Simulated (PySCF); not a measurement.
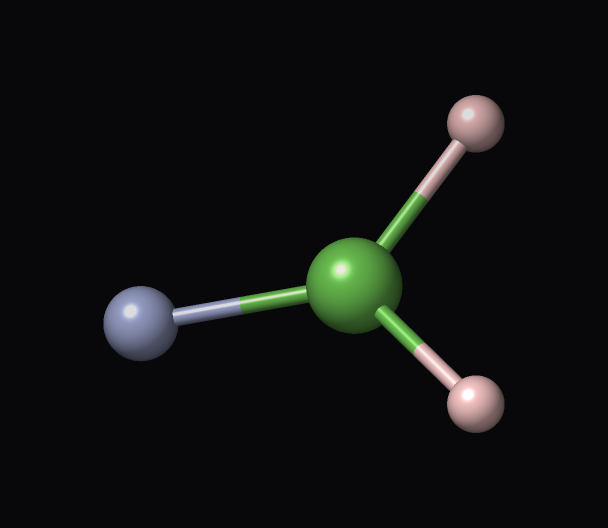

Colours: arsenic green, nitrogen light blue, hydrogen pink.

The computed structure is the end point of a PBE0/def2-TZVP optimisation.

Which formula does it have?

AsH₂N, 4 atoms: 1 arsenic, 2 hydrogen and 1 nitrogen.

How many bonds of each kind are drawn?

2 As–H, 1 As–N. Sticks follow a distance rule.

What is the point group of this geometry?

C2v.

How many sets of symmetry-equivalent atoms are there?

3: 1 As, 1 N, 2 H.

Timing: the run behind this (4 atoms in its input) took 11 s of wall time on 4 threads (processor not recorded).
